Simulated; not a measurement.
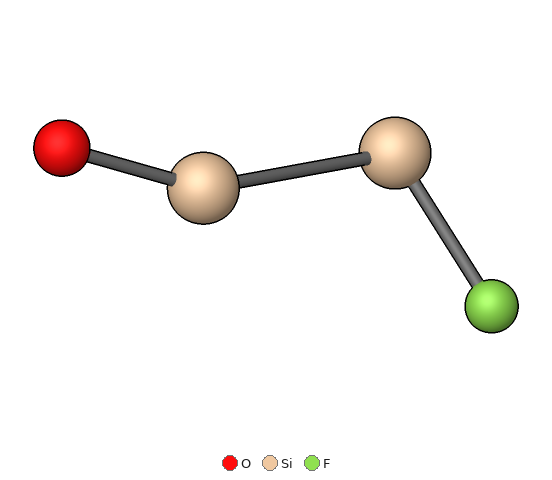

The species has charge −1 and is a spin singlet. The computed structure is the end point of a PBE0-D4/def2-TZVPD optimisation. No frequency run is at hand to confirm it as a minimum. Properties computed with RHF-CCSD(T), frozen core/def2-TZVPPD.

What does the calculation give?

The species is Si₂OF⁻.
- T1 diagnostic: 0.024

Run time: the CCSD(T)/def2-TZVPPD run behind this (4 atoms in its input) took 32 s (wall time) on 2 threads of Arm Neoverse V1. The host was shared, so the time is rough. The program was a development build.
